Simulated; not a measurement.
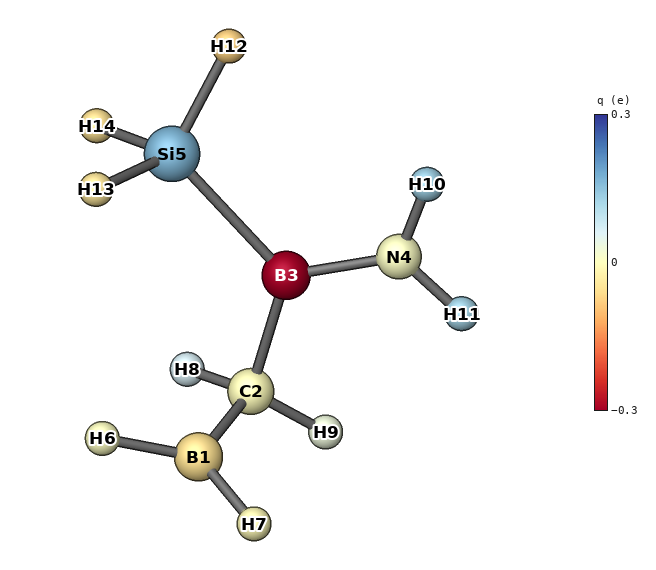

Atoms are coloured by their Mulliken charges. The geometry was computed by an optimisation with PBE-D4/def2-SVP. No frequency run is at hand to confirm it as a minimum. Method: RKS PBE-D4/def2-SVP.

List the Mulliken charges.

| atom | value (e) |
| --- | --- |
| B1 | −0.05 |
| C2 | 0.00 |
| B3 | −0.30 |
| N4 | 0.01 |
| Si5 | 0.17 |
| H6 | 0.00 |
| H7 | −0.01 |
| H8 | 0.07 |
| H9 | 0.03 |
| H10 | 0.13 |
| H11 | 0.12 |
| H12 | −0.07 |
| H13 | −0.04 |
| H14 | −0.05 |

Mulliken values depend strongly on the basis set and can even reverse the polarity of a bond.

The run behind this (14 atoms in its input) took 21 s on 4 threads of Intel Xeon Platinum 8581C. The host was shared, and the program was a development build.
